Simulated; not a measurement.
## Electronic structure of CH$_{3}$AlF$_{2}$Si (SMILES F[Si]1(F)[CH2][AlH]1) in real space

The calculation's input:

```
crystal:
  periodic: [false, false, false]
  atoms:
    - {symbol: F, position_ang: [0.512466, -1.279793, 1.912870]}
    - {symbol: Si, position_ang: [0.620811, -0.879828, 0.370246]}
    - {symbol: F, position_ang: [2.073067, -1.353945, -0.084150]}
    - {symbol: C, position_ang: [0.132956, 0.880935, 0.041775]}
    - {symbol: Al, position_ang: [-1.330260, -0.222712, -0.713060]}
    - {symbol: H, position_ang: [0.193347, 1.738971, 0.710892]}
    - {symbol: H, position_ang: [0.645489, 1.128480, -0.911157]}
    - {symbol: H, position_ang: [-2.755776, -0.069307, -1.383216]}
basis:
  gaussian: {orbitals: def2-TZVPP}
hamiltonian: {xc: pbe0, dispersion: d4}
output: {orbitals: {seedname: orbitals}}
```

Launched as:

```sh
dft run in.yaml --threads 2 --pin off --events-out ev --progress --plain --max-ram 4352MiB
```

Geometry: PBE0-D4/def2-TZVP.

Theory: RKS PBE0-D4/def2-TZVPP.

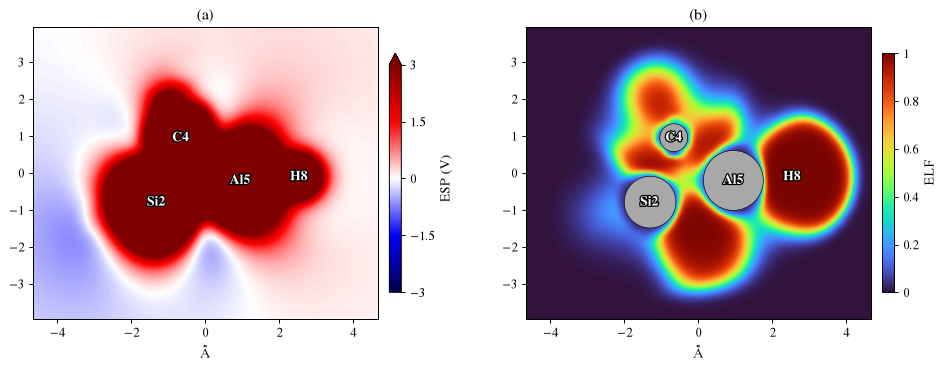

Figure 1. (a) electrostatic potential; (b) electron localisation function on the plane of atoms Si2, C4 and Al5. Grey discs cover the atomic cores in the ELF map.

**Interpret the plot.**

- Atoms in the plane: Si, C, Al and H.
- C–Si (1.86 Å): the ELF peaks at about 0.95 between the atoms: a covalent bond.
- C–Al (1.98 Å): the ELF peaks at about 0.90 between the atoms: a polar covalent bond.
- Al–Si (2.33 Å): the ELF peaks at about 0.70 between the atoms.
- Al–H (1.58 Å): the ELF climbs to about 1 towards the hydrogen.
- In this plane, outside the dense part of the molecule, the potential is most negative (−0.7 V) near F3, which lies off the plane.

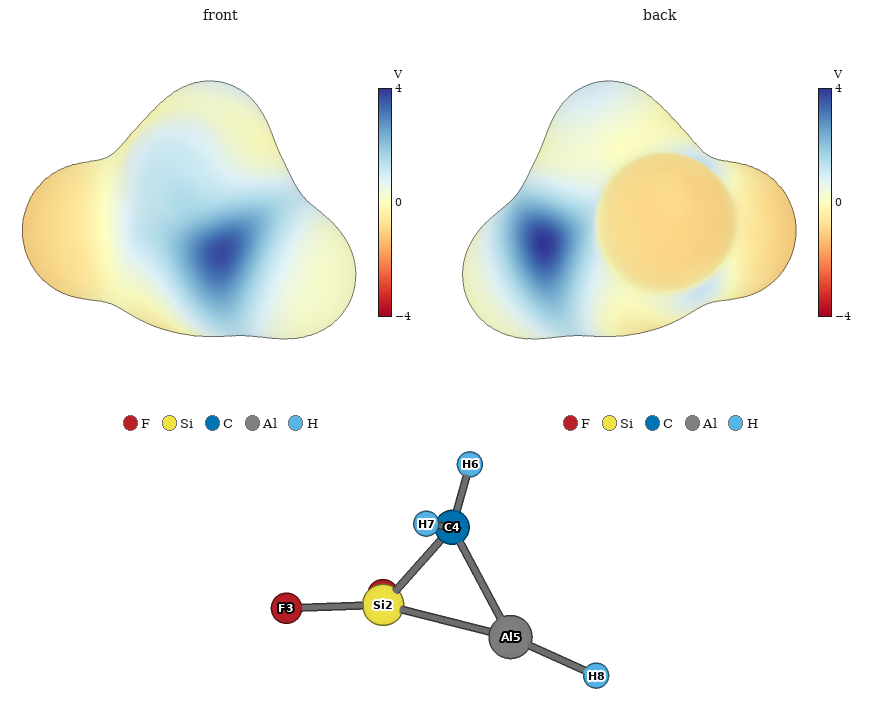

Figure 2. The molecular electrostatic potential painted on the density surface at 0.002 e/bohr³, seen from the front and from behind; the colour scale runs from red (negative) to blue (positive). The bare structure is drawn below in the same view.

**Where is the surface potential most negative and most positive?**

The most negative region (about −1.0 V) lies over F1 and F3, the most positive (about +3.7 V) over Al5.

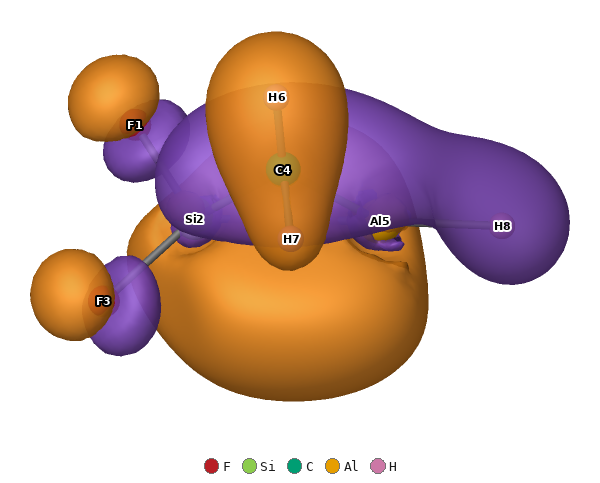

Figure 3. The HOMO at ±0.06 Å⁻³ᐟ² (orange and purple are the two phases), seen from one side.

**What is the character of this orbital?**

It lies mainly on Si2 (about 35 %), Al5 (about 30 %) and C4 (about 15 %). Its energy is −6.53 eV.

Timing: a run of the PBE0-D4/def2-TZVPP single point behind this (8 atoms in its input) took 9.1 s of wall time on 2 threads of Intel Xeon at 2.5 GHz. The host was shared, so the time is rough. The program was a development build.
